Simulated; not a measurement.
A free Rn atom; electrons: [Xe] 4f14 5d10 6s2 6p6. Method: scalar-relativistic Kohn-Sham, LDA (Slater exchange, VWN5 correlation), spin-polarised, spherical densities, finite nucleus; computed with the in-house radial solver.

```
Z 86
configuration [Rn] 7s0 5f0 6d0 7p0
relativity scalar-relativistic
functional lda,vwn5
spin polarised
nucleus finite rms 5.6915 fm
c 137.035999084
```

Launched within a batch that task.json describes:
```bash
python run_ks.py task.json out
```

Wanted: the screened charge −r V(r) of the Kohn-Sham potential.

Close to the nucleus it reaches 85.7, near the nuclear charge 86; inside the finite nucleus, left of the plot, it would fall to zero. It falls through 43, midway between the nuclear and the ionic charge, at r = 0.15 bohr, and stands at 0.00 at the end of the plot (r = 21 bohr); the net charge is 0. The exact potential would level off one unit above the net charge.

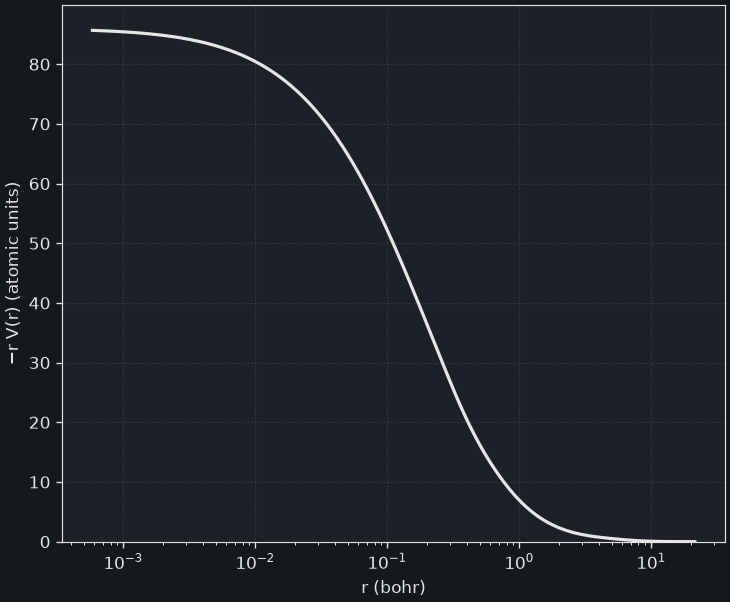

Time and hardware: the run behind this took 9.4 s (wall time) on one thread (processor not recorded).
